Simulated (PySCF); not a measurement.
```xyz
21

C    -3.3548    0.6459   -0.4104
C    -2.1345   -0.2484   -0.2571
O    -1.1187    0.4877    0.3827
C     0.0459   -0.2555    0.6846
C     0.8880    0.5495    1.6359
C     2.2077    0.5084    1.4962
Si    2.7031   -0.5582    0.0294
O     3.7769    0.0659   -1.0247
C     0.8883   -0.6277   -0.5476
H    -4.1556    0.1029   -0.9050
H    -3.6969    0.9761    0.5665
H    -3.0975    1.5213   -1.0002
H    -2.3846   -1.1385    0.3444
H    -1.7956   -0.5948   -1.2451
H    -0.2542   -1.1850    1.2068
H     0.3588    1.1101    2.3922
H     2.8585    1.0383    2.1739
H     3.3186   -1.8469    0.3158
H     3.6590    0.9303   -1.4115
H     0.7001    0.1230   -1.3174
H     0.5784   -1.5874   -0.9552
```

Geometry: GFN2-xTB.

Method: PBE0/pcSseg-1, SCF density, gas phase, non-relativistic in PySCF.

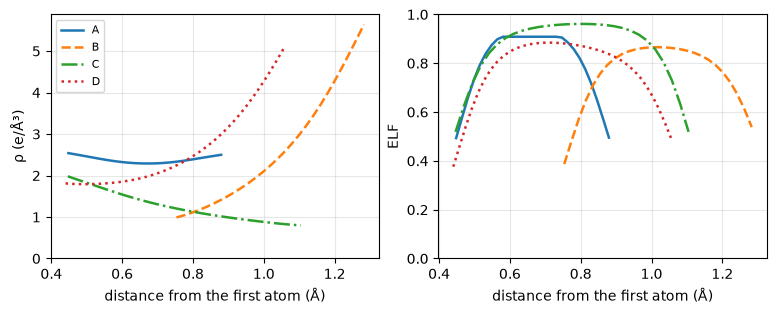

C6H12O2Si. Total electron density and ELF along straight lines between neighbouring atoms. The curves leave out the atomic cores.

Q: Which curve belongs to which contact (C–C, C–O, C–Si and Si–O)? The first atom named is at distance zero.

A: Curve A: C–C (1.33 Å): ρ at the midpoint is about 2.3 e/Å³; the ELF peaks at about 0.90 between the atoms: a multiple bond. Curve B: Si–O (1.63 Å): ρ is about 1.2 e/Å³ halfway; the ELF peaks at about 0.85 between the atoms, as expected for a shared but strongly polarised pair. Curve C: C–Si (1.88 Å): the density is about 0.94 e/Å³ at the midpoint; the ELF peaks at about 0.95 between the atoms, as expected for a covalent bond. Curve D: C–O (1.41 Å): ρ is about 2.1 e/Å³ halfway, with its minimum of 1.8 e/Å³ about 0.5 Å from C; the ELF peaks at about 0.90 between the atoms; a polar covalent bond.

Time and hardware: the PBE0/pcSseg-1 NMR shielding run behind this (21 atoms in its input) took 1.7 min of wall time on one thread of Arm Neoverse N1, with a peak memory of 1 GiB. The host was shared with other jobs.
